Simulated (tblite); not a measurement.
# C₄H₉S₂: geometry relaxation (part 2 of 2)

The same run, continued: C₄H₉S₂, multiplicity 2; GFN2-xTB geometry optimisation, gas phase (tblite 0.8.0). It belongs to a series of runs on one base structure; here: H removed from sp3 C.

Geometry of the input (Å):
```
C  -2.6821  -0.3091  -0.2152
C  -1.5447  -0.1747  0.7239
C  -0.5134  0.8550  0.2621
S  0.8398  1.1079  1.4430
S  1.8754  -0.6771  1.3624
C  2.9514  -0.4020  -0.0742
H  -3.2141  -1.2494  -0.2979
H  -3.1393  0.5783  -0.6514
H  -1.9313  0.0924  1.7191
H  -1.0755  -1.1657  0.8336
H  -0.1086  0.5888  -0.7201
H  -1.0173  1.8279  0.1400
H  3.6082  0.4565  0.1121
H  2.3706  -0.2422  -0.9805
H  3.5766  -1.2785  -0.2187
```

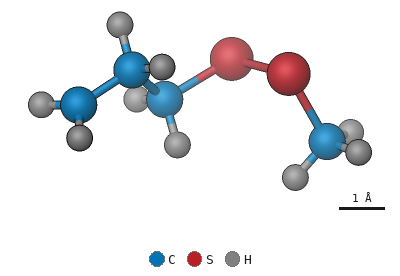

**Figure 1.** The geometry at step 72 of the log (ball-and-stick view, seen at a tilt).

## Trajectory as extended XYZ, continued
```
15
Properties=species:S:1:pos:R:3:forces:R:3 step=48 energy=-532.48732
C    -2.7066   -0.3221   -0.1696    0.0030   0.0010   0.0000
C    -1.5732   -0.1632    0.7539    0.0010  -0.0050  -0.0040
C    -0.5746    0.8779    0.2472    0.0010  -0.0020  -0.0010
S     0.8464    1.0756    1.3880   -0.0110   0.0170   0.0090
S     1.7875   -0.7133    1.2433    0.0060  -0.0090  -0.0020
C     2.9930   -0.4137   -0.0940    0.0070   0.0030  -0.0070
H    -3.0955   -1.2920   -0.4055    0.0090   0.0010  -0.0060
H    -3.1735    0.5387   -0.6083    0.0110   0.0050   0.0210
H    -1.9165    0.1726    1.7455   -0.0050   0.0080  -0.0070
H    -1.0626   -1.1188    0.9017   -0.0040   0.0000  -0.0030
H    -0.1846    0.6096   -0.7344   -0.0120  -0.0050  -0.0010
H    -1.0241    1.8687    0.1974    0.0050  -0.0130  -0.0060
H     3.6081    0.4414    0.1666    0.0010  -0.0050  -0.0010
H     2.4721   -0.2432   -1.0312   -0.0100   0.0020   0.0050
H     3.5996   -1.3101   -0.1621   -0.0010   0.0010   0.0030
15
Properties=species:S:1:pos:R:3:forces:R:3 step=51 energy=-532.48760
C    -2.7078   -0.3211   -0.1688    0.0050  -0.0040  -0.0050
C    -1.5754   -0.1625    0.7563   -0.0110  -0.0100  -0.0030
C    -0.5741    0.8765    0.2491   -0.0170  -0.0110  -0.0090
S     0.8452    1.0790    1.3896    0.0010   0.0070   0.0020
S     1.7893   -0.7080    1.2446    0.0200  -0.0190  -0.0030
C     2.9947   -0.4132   -0.0954   -0.0110   0.0000   0.0040
H    -3.0850   -1.2931   -0.4177    0.0100   0.0300  -0.0080
H    -3.1796    0.5416   -0.5987    0.0050  -0.0080   0.0180
H    -1.9219    0.1735    1.7468    0.0130   0.0070  -0.0140
H    -1.0665   -1.1191    0.9016    0.0020   0.0040   0.0170
H    -0.1859    0.6018   -0.7313    0.0070  -0.0010  -0.0070
H    -1.0205    1.8678    0.1931   -0.0160  -0.0010  -0.0020
H     3.6126    0.4402    0.1637    0.0020  -0.0040  -0.0030
H     2.4727   -0.2431   -1.0320   -0.0070   0.0050   0.0060
H     3.5978   -1.3123   -0.1623   -0.0020   0.0070   0.0050
15
Properties=species:S:1:pos:R:3:forces:R:3 step=54 energy=-532.48803
C    -2.7096   -0.3234   -0.1656    0.0040  -0.0010  -0.0030
C    -1.5831   -0.1585    0.7635    0.0190   0.0050   0.0050
C    -0.5808    0.8780    0.2504    0.0190   0.0040  -0.0090
S     0.8451    1.0805    1.3844    0.0060  -0.0420  -0.0200
S     1.7871   -0.7104    1.2329   -0.0070   0.0160   0.0150
C     3.0015   -0.4162   -0.0980   -0.0040   0.0000   0.0070
H    -3.0516   -1.2978   -0.4498   -0.0080   0.0120  -0.0230
H    -3.2000    0.5387   -0.5735   -0.0190   0.0050   0.0010
H    -1.9332    0.1869    1.7481    0.0080   0.0080   0.0080
H    -1.0720   -1.1120    0.9148    0.0080  -0.0100   0.0290
H    -0.1986    0.5984   -0.7307    0.0190   0.0000  -0.0100
H    -1.0214    1.8717    0.1927   -0.0320  -0.0080   0.0010
H     3.6217    0.4336    0.1666   -0.0020   0.0070  -0.0030
H     2.4883   -0.2441   -1.0391   -0.0080   0.0050   0.0090
H     3.6021   -1.3173   -0.1584   -0.0010   0.0010  -0.0070
15
Properties=species:S:1:pos:R:3:forces:R:3 step=57 energy=-532.48960
C    -2.7154   -0.3260   -0.1529   -0.0330  -0.0890  -0.0330
C    -1.6048   -0.1498    0.7900    0.0550   0.0180   0.0040
C    -0.5980    0.8753    0.2518    0.0740   0.0080  -0.0210
S     0.8445    1.0820    1.3671   -0.0200  -0.0100  -0.0240
S     1.7879   -0.7074    1.2102   -0.0640   0.0080   0.0600
C     3.0164   -0.4222   -0.1049    0.0570   0.0100  -0.0050
H    -2.9372   -1.2884   -0.5758    0.0000   0.1230   0.0080
H    -3.2682    0.5320   -0.4831   -0.0450  -0.0260  -0.0160
H    -1.9610    0.2267    1.7570   -0.0170   0.0210   0.0410
H    -1.0918   -1.0970    0.9653    0.0130  -0.0180   0.0220
H    -0.2235    0.5703   -0.7243    0.0130   0.0160  -0.0310
H    -1.0350    1.8712    0.1753    0.0070  -0.0640   0.0220
H     3.6518    0.4136    0.1669   -0.0230   0.0500   0.0120
H     2.5236   -0.2415   -1.0551   -0.0180  -0.0110   0.0170
H     3.6063   -1.3308   -0.1489   -0.0010  -0.0340  -0.0550
15
Properties=species:S:1:pos:R:3:forces:R:3 step=60 energy=-532.49279
C    -2.7175   -0.3216   -0.1492   -0.0480   0.0190  -0.0200
C    -1.6109   -0.1525    0.8020   -0.0080  -0.0050   0.0110
C    -0.5952    0.8603    0.2504    0.0230  -0.0450  -0.0140
S     0.8408    1.0890    1.3662   -0.0050   0.0520   0.0070
S     1.8043   -0.6879    1.2296   -0.0180  -0.0100   0.0140
C     3.0188   -0.4178   -0.1067    0.0160  -0.0180   0.0170
H    -2.8827   -1.2536   -0.6562    0.0080   0.0950   0.0180
H    -3.3064    0.5351   -0.4264    0.0100  -0.1080   0.0080
H    -1.9728    0.2380    1.7620    0.0160   0.0170  -0.0100
H    -1.1054   -1.1020    0.9887    0.0050   0.0030   0.0020
H    -0.2138    0.5317   -0.7147    0.0050   0.0200  -0.0540
H    -1.0397    1.8500    0.1478    0.0430  -0.0360   0.0240
H     3.6705    0.4105    0.1489   -0.0330   0.0450   0.0310
H     2.5124   -0.2347   -1.0496   -0.0130  -0.0180   0.0280
H     3.5932   -1.3365   -0.1545   -0.0010  -0.0130  -0.0620
15
Properties=species:S:1:pos:R:3:forces:R:3 step=63 energy=-532.49322
C    -2.7169   -0.3176   -0.1464   -0.1210  -0.0560  -0.1050
C    -1.6151   -0.1561    0.8119   -0.0150   0.0050  -0.0050
C    -0.5932    0.8462    0.2473    0.0010  -0.0420  -0.0180
S     0.8385    1.0950    1.3633    0.0070   0.0560   0.0080
S     1.8160   -0.6755    1.2438   -0.0040  -0.0030  -0.0030
C     3.0195   -0.4154   -0.1063    0.0020  -0.0040   0.0210
H    -2.8399   -1.2237   -0.7198    0.0320   0.2490   0.1260
H    -3.3344    0.5363   -0.3789    0.0670  -0.2040   0.0120
H    -1.9805    0.2495    1.7636    0.0330   0.0070  -0.0210
H    -1.1138   -1.1057    1.0107   -0.0100   0.0100  -0.0200
H    -0.2082    0.5036   -0.7124   -0.0110   0.0190  -0.0280
H    -1.0440    1.8315    0.1277    0.0770  -0.0330   0.0230
H     3.6813    0.4093    0.1385   -0.0500   0.0140   0.0350
H     2.5025   -0.2294   -1.0430   -0.0130  -0.0150   0.0270
H     3.5837   -1.3401   -0.1615    0.0060  -0.0030  -0.0510
15
Properties=species:S:1:pos:R:3:forces:R:3 step=66 energy=-532.49688
C    -2.7179   -0.3124   -0.1437   -0.0630  -0.1280  -0.0830
C    -1.6144   -0.1622    0.8146   -0.0010   0.0260  -0.0320
C    -0.5851    0.8282    0.2417    0.0110   0.0250  -0.0070
S     0.8390    1.1034    1.3623    0.0130  -0.0180  -0.0230
S     1.8271   -0.6643    1.2634    0.0000  -0.0070   0.0180
C     3.0153   -0.4126   -0.1013   -0.0210  -0.0040  -0.0120
H    -2.8236   -1.1934   -0.7551    0.0510   0.1610   0.1150
H    -3.3508    0.5318   -0.3527    0.0210  -0.0800   0.0170
H    -1.9758    0.2560    1.7609    0.0290   0.0040   0.0030
H    -1.1179   -1.1122    1.0209   -0.0310  -0.0160  -0.0380
H    -0.1972    0.4859   -0.7176   -0.0140  -0.0180   0.0150
H    -1.0366    1.8106    0.1160    0.0450   0.0350  -0.0050
H     3.6772    0.4150    0.1336   -0.0230  -0.0220   0.0280
H     2.4818   -0.2260   -1.0278   -0.0250   0.0100  -0.0050
H     3.5744   -1.3397   -0.1769    0.0100   0.0320   0.0090
15
Properties=species:S:1:pos:R:3:forces:R:3 step=69 energy=-532.49984
C    -2.7255   -0.3144   -0.1379    0.0140  -0.0780  -0.0550
C    -1.6198   -0.1628    0.8181    0.0300   0.0310   0.0070
C    -0.5790    0.8144    0.2378   -0.0010   0.0310  -0.0360
S     0.8459    1.1090    1.3518   -0.0200  -0.0190   0.0070
S     1.8404   -0.6541    1.2819   -0.0260  -0.0610   0.0270
C     3.0081   -0.4121   -0.0989    0.0110   0.0110  -0.0180
H    -2.7767   -1.1549   -0.8096    0.0300   0.1310   0.1160
H    -3.3882    0.5143   -0.3081   -0.0030  -0.0620   0.0050
H    -1.9710    0.2699    1.7603   -0.0140  -0.0120   0.0060
H    -1.1325   -1.1164    1.0323   -0.0070   0.0010  -0.0470
H    -0.1928    0.4604   -0.7166    0.0050  -0.0400  -0.0140
H    -1.0206    1.7990    0.0989    0.0020   0.0410  -0.0100
H     3.6738    0.4111    0.1348    0.0120   0.0320   0.0040
H     2.4647   -0.2200   -1.0178   -0.0370   0.0180  -0.0150
H     3.5688   -1.3354   -0.1886    0.0050  -0.0230   0.0250
15
Properties=species:S:1:pos:R:3:forces:R:3 step=72 energy=-532.50203
C    -2.7275   -0.3188   -0.1310    0.0050   0.0310  -0.0370
C    -1.6194   -0.1575    0.8196    0.0090   0.0210   0.0040
C    -0.5771    0.8155    0.2312   -0.0020  -0.0100  -0.0060
S     0.8498    1.1059    1.3431   -0.0120  -0.0340   0.0300
S     1.8379   -0.6631    1.2856   -0.0090  -0.0140  -0.0450
C     3.0052   -0.4135   -0.0985    0.0010   0.0000   0.0200
H    -2.7492   -1.1396   -0.8241    0.0130   0.0500   0.0590
H    -3.4090    0.4969   -0.2904   -0.0020  -0.0570   0.0140
H    -1.9660    0.2801    1.7609   -0.0180  -0.0230   0.0050
H    -1.1394   -1.1156    1.0315    0.0440   0.0360  -0.0200
H    -0.1954    0.4526   -0.7219    0.0000  -0.0080  -0.0140
H    -1.0122    1.8043    0.0953    0.0000  -0.0040  -0.0320
H     3.6677    0.4109    0.1445   -0.0110   0.0170  -0.0260
H     2.4578   -0.2167   -1.0161    0.0080  -0.0010   0.0380
H     3.5724   -1.3336   -0.1912   -0.0270  -0.0040   0.0110
15
Properties=species:S:1:pos:R:3:forces:R:3 step=75 energy=-532.50407
C    -2.7231   -0.3186   -0.1290   -0.0350   0.0060  -0.0430
C    -1.6175   -0.1470    0.8208   -0.0270  -0.0030  -0.0260
C    -0.5786    0.8228    0.2250    0.0230   0.0060   0.0240
S     0.8524    1.0932    1.3388   -0.0160  -0.0050   0.0190
S     1.8286   -0.6823    1.2730   -0.0200   0.0140  -0.0260
C     3.0080   -0.4168   -0.0963   -0.0060   0.0010   0.0150
H    -2.7311   -1.1386   -0.8204    0.0040   0.0030   0.0020
H    -3.4293    0.4759   -0.2802   -0.0020  -0.0160   0.0240
H    -1.9708    0.2875    1.7601    0.0190   0.0010   0.0190
H    -1.1333   -1.1033    1.0299    0.0500   0.0260   0.0090
H    -0.2055    0.4582   -0.7323   -0.0060   0.0200   0.0290
H    -1.0089    1.8159    0.0973    0.0220  -0.0370  -0.0350
H     3.6625    0.4126    0.1529   -0.0110  -0.0120  -0.0070
H     2.4639   -0.2164   -1.0145    0.0160  -0.0160   0.0090
H     3.5783   -1.3351   -0.1869   -0.0110   0.0120  -0.0110
15
Properties=species:S:1:pos:R:3:forces:R:3 step=78 energy=-532.50544
C    -2.7242   -0.3153   -0.1300   -0.0010  -0.0430  -0.0330
C    -1.6206   -0.1415    0.8221    0.0120  -0.0010   0.0020
C    -0.5728    0.8177    0.2227   -0.0230   0.0030  -0.0050
S     0.8543    1.0896    1.3380   -0.0250   0.0270   0.0310
S     1.8303   -0.6843    1.2772   -0.0280  -0.0110   0.0150
C     3.0043   -0.4164   -0.0922    0.0030  -0.0010  -0.0230
H    -2.6974   -1.1128   -0.8491   -0.0260   0.0540   0.0170
H    -3.4646    0.4537   -0.2464    0.0180  -0.0360   0.0130
H    -1.9719    0.2939    1.7620    0.0190   0.0060  -0.0130
H    -1.1300   -1.0949    1.0328    0.0060   0.0060   0.0080
H    -0.2043    0.4427   -0.7316    0.0320  -0.0040   0.0160
H    -0.9957    1.8101    0.0787   -0.0040   0.0190  -0.0090
H     3.6598    0.4129    0.1513    0.0100   0.0030   0.0200
H     2.4555   -0.2133   -1.0057   -0.0050  -0.0110  -0.0370
H     3.5729   -1.3339   -0.1912    0.0110  -0.0110  -0.0030
15
Properties=species:S:1:pos:R:3:forces:R:3 step=81 energy=-532.50647
C    -2.7235   -0.3150   -0.1292   -0.0050   0.0510   0.0620
C    -1.6191   -0.1422    0.8227    0.0210   0.0010   0.0020
C    -0.5701    0.8120    0.2195    0.0110   0.0050  -0.0060
S     0.8480    1.0917    1.3450   -0.0040   0.0040   0.0190
S     1.8286   -0.6820    1.2860    0.0020   0.0330  -0.0310
C     2.9975   -0.4136   -0.0923   -0.0150  -0.0110   0.0050
H    -2.6820   -1.0864   -0.8712   -0.0110  -0.0310  -0.0410
H    -3.4776    0.4437   -0.2249    0.0170  -0.0340   0.0150
H    -1.9604    0.2961    1.7645   -0.0300   0.0000  -0.0250
H    -1.1267   -1.0944    1.0346   -0.0020  -0.0160  -0.0020
H    -0.1907    0.4252   -0.7251    0.0290  -0.0070  -0.0080
H    -0.9923    1.8016    0.0575   -0.0040   0.0230   0.0060
H     3.6573    0.4142    0.1490   -0.0250  -0.0150   0.0080
H     2.4415   -0.2108   -1.0027    0.0220  -0.0070  -0.0040
H     3.5651   -1.3321   -0.1950   -0.0070   0.0020   0.0000
15
Properties=species:S:1:pos:R:3:forces:R:3 step=84 energy=-532.50763
C    -2.7217   -0.3203   -0.1243   -0.0310   0.0190  -0.0140
C    -1.6159   -0.1348    0.8232   -0.0270  -0.0170  -0.0180
C    -0.5693    0.8172    0.2145    0.0400   0.0220   0.0150
S     0.8450    1.0882    1.3490    0.0020   0.0120  -0.0230
S     1.8160   -0.6895    1.2735   -0.0130  -0.0070   0.0150
C     2.9950   -0.4177   -0.0924    0.0060   0.0070  -0.0080
H    -2.6630   -1.0719   -0.8879    0.0030   0.0020   0.0100
H    -3.5008    0.4151   -0.2001    0.0260  -0.0270   0.0240
H    -1.9613    0.3077    1.7604   -0.0200   0.0020  -0.0010
H    -1.1200   -1.0845    1.0406    0.0040  -0.0080   0.0000
H    -0.1873    0.4247   -0.7275    0.0160   0.0190   0.0110
H    -0.9872    1.8096    0.0516    0.0000  -0.0190   0.0000
H     3.6490    0.4105    0.1601   -0.0030   0.0040  -0.0030
H     2.4494   -0.2134   -1.0081    0.0070   0.0020  -0.0180
H     3.5675   -1.3329   -0.1939   -0.0090  -0.0110   0.0110
15
Properties=species:S:1:pos:R:3:forces:R:3 step=87 energy=-532.50820
C    -2.7226   -0.3233   -0.1258    0.0000   0.0080  -0.0130
C    -1.6177   -0.1306    0.8207    0.0050   0.0060   0.0080
C    -0.5662    0.8227    0.2162   -0.0210  -0.0160  -0.0030
S     0.8451    1.0888    1.3512    0.0190   0.0100  -0.0080
S     1.8103   -0.6920    1.2675    0.0000  -0.0130   0.0030
C     2.9961   -0.4205   -0.0939    0.0010   0.0010  -0.0030
H    -2.6559   -1.0677   -0.8961    0.0010   0.0110   0.0100
H    -3.5181    0.3954   -0.1835    0.0180  -0.0220   0.0090
H    -1.9701    0.3137    1.7547    0.0010  -0.0020  -0.0020
H    -1.1161   -1.0768    1.0439   -0.0190  -0.0010  -0.0100
H    -0.1822    0.4291   -0.7243    0.0140   0.0150  -0.0030
H    -0.9831    1.8145    0.0506   -0.0060  -0.0030   0.0030
H     3.6484    0.4070    0.1637    0.0040   0.0130  -0.0050
H     2.4584   -0.2166   -1.0145   -0.0060   0.0050  -0.0060
H     3.5693   -1.3357   -0.1919   -0.0120  -0.0120   0.0180
15
Properties=species:S:1:pos:R:3:forces:R:3 step=90 energy=-532.50844
C    -2.7222   -0.3230   -0.1266    0.0060  -0.0060  -0.0150
C    -1.6180   -0.1293    0.8201    0.0090   0.0040   0.0010
C    -0.5652    0.8218    0.2154    0.0060   0.0030   0.0000
S     0.8473    1.0890    1.3505    0.0000   0.0010  -0.0030
S     1.8110   -0.6934    1.2692    0.0010   0.0170  -0.0140
C     2.9954   -0.4204   -0.0941   -0.0030  -0.0030   0.0060
H    -2.6504   -1.0615   -0.9020   -0.0020   0.0140   0.0080
H    -3.5257    0.3865   -0.1734    0.0020  -0.0110   0.0000
H    -1.9717    0.3163    1.7525    0.0050   0.0000   0.0090
H    -1.1178   -1.0757    1.0443   -0.0080  -0.0110  -0.0030
H    -0.1773    0.4294   -0.7239   -0.0040   0.0040  -0.0030
H    -0.9818    1.8135    0.0485   -0.0030  -0.0020   0.0050
H     3.6483    0.4077    0.1625   -0.0060  -0.0050  -0.0050
H     2.4568   -0.2158   -1.0147    0.0040  -0.0070   0.0120
H     3.5668   -1.3371   -0.1897   -0.0070   0.0020   0.0020
15
Properties=species:S:1:pos:R:3:forces:R:3 step=93 energy=-532.50855
C    -2.7207   -0.3223   -0.1265    0.0010   0.0070  -0.0020
C    -1.6162   -0.1288    0.8201    0.0000  -0.0050  -0.0030
C    -0.5623    0.8198    0.2139    0.0010   0.0060   0.0010
S     0.8480    1.0906    1.3503   -0.0040   0.0080   0.0000
S     1.8103   -0.6918    1.2711   -0.0050   0.0010   0.0060
C     2.9921   -0.4201   -0.0931    0.0020   0.0000  -0.0010
H    -2.6437   -1.0506   -0.9105    0.0040   0.0010  -0.0010
H    -3.5325    0.3779   -0.1628   -0.0020  -0.0030   0.0000
H    -1.9688    0.3179    1.7527    0.0050  -0.0060  -0.0010
H    -1.1189   -1.0770    1.0441    0.0030  -0.0030   0.0010
H    -0.1722    0.4256   -0.7239   -0.0090   0.0000   0.0000
H    -0.9793    1.8107    0.0433   -0.0030   0.0030   0.0050
H     3.6448    0.4083    0.1622    0.0050  -0.0020  -0.0030
H     2.4522   -0.2154   -1.0124   -0.0020  -0.0050  -0.0030
H     3.5627   -1.3369   -0.1900    0.0020  -0.0030   0.0030
```

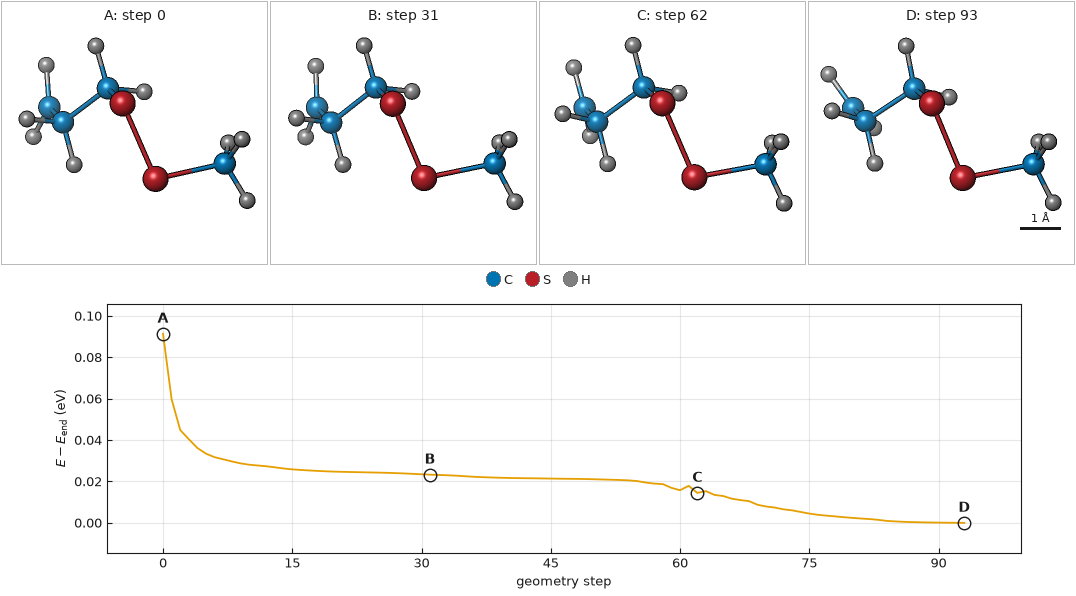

**Figure 2.** Frames of the relaxation (ball-and-stick view, seen at a tilt) above the curves, on which the letters mark them (steps are counted from 0).

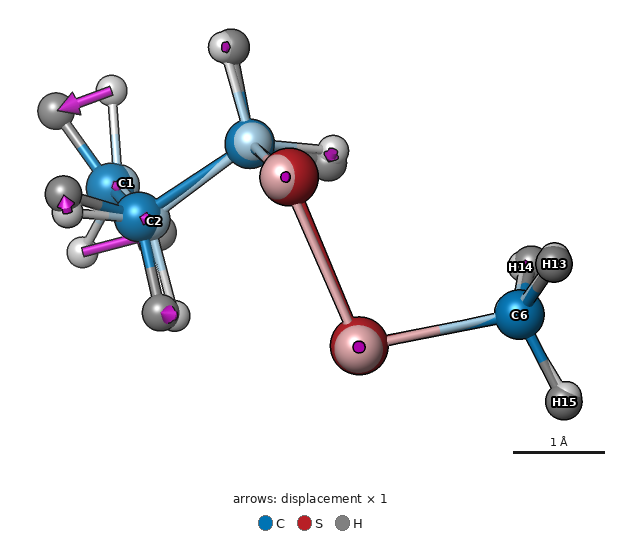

**Figure 3.** Start (faint) and end (solid) with the displacements as pink arrows, at true length (ball-and-stick view, seen at a tilt). The two geometries are laid on each other by the best rigid fit. The energy falls by 0.091 eV in 93 geometry steps. Largest force component: 0.73 eV/Å at the start, 0.009 eV/Å at the end. The atom that moves furthest after the best rigid fit is H7 (0.87 Å). Largest moves by element: H 0.87 Å, C 0.13 Å, S 0.12 Å. Distances before and after: S4–S5 2.065 → 2.027 Å, C3–S4 1.814 → 1.831 Å, C1–H8 1.089 → 1.073 Å, C1–C2 1.481 → 1.467 Å. Among the angles that change: C1–C2–H10 108.0° → 111.1°, H9–C2–H10 106.1° → 109.0°, H11–C3–H12 106.5° → 109.4°. (Atoms are counted from 1 in the order of the input.)

## Summary

- outcome: converged
- total energy: −532.5085 eV
- wall time: 0.53 s
- peak memory: 0.18 GiB

Hardware: one thread of Arm Neoverse V1. The host was shared with other jobs.
